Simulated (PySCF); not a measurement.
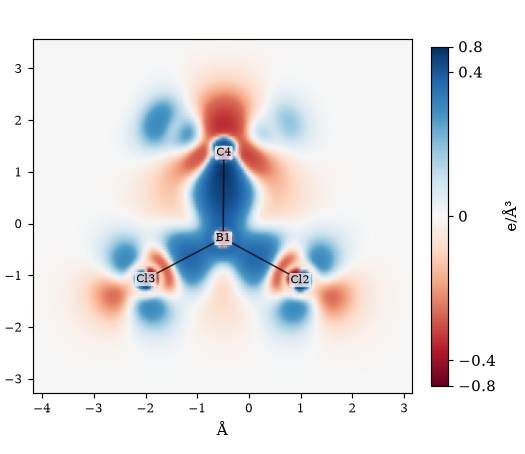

BCl2(CF3) (CBCl$_{2}$F$_{3}$). Deformation density (molecule less spherical, spin-averaged free atoms) in the plane of B1, Cl2, Cl3 and C4; colour scale in e/Å³, logarithmic beyond ±0.1; blue: gain, red: loss.

Computed with PySCF, PBE0/aug-cc-pVDZ, geometry: GFN2-xTB. No frequency check shows the geometry to be a minimum. GFN2-xTB bond lengths at metals and heavier atoms can be off by up to 0.1 Å and shapes distorted, which carries into these values.

How much density has each bond in this plane gained at its critical point, relative to the free atoms?

Answer. B1–C4: +0.41 e/Å³ at the bond critical point (bond length 1.65 Å). B1–Cl2: +0.25 e/Å³ at the bond critical point (bond length 1.69 Å). B1–Cl3: +0.25 e/Å³ at the bond critical point (bond length 1.69 Å). In all, 1.6 electrons gather in the regions of gain relative to the promolecule.

Where do the Hirshfeld charges lie?

Answer. The highest Hirshfeld charge is on C4 (+0.17 e), the lowest on F5 and F7 (−0.10 e).

The PySCF run took 16 s on 1 thread of Intel(R) Xeon(R) Platinum 8488C (Sapphire Rapids), on a shared host, peak memory 0.65 GiB.
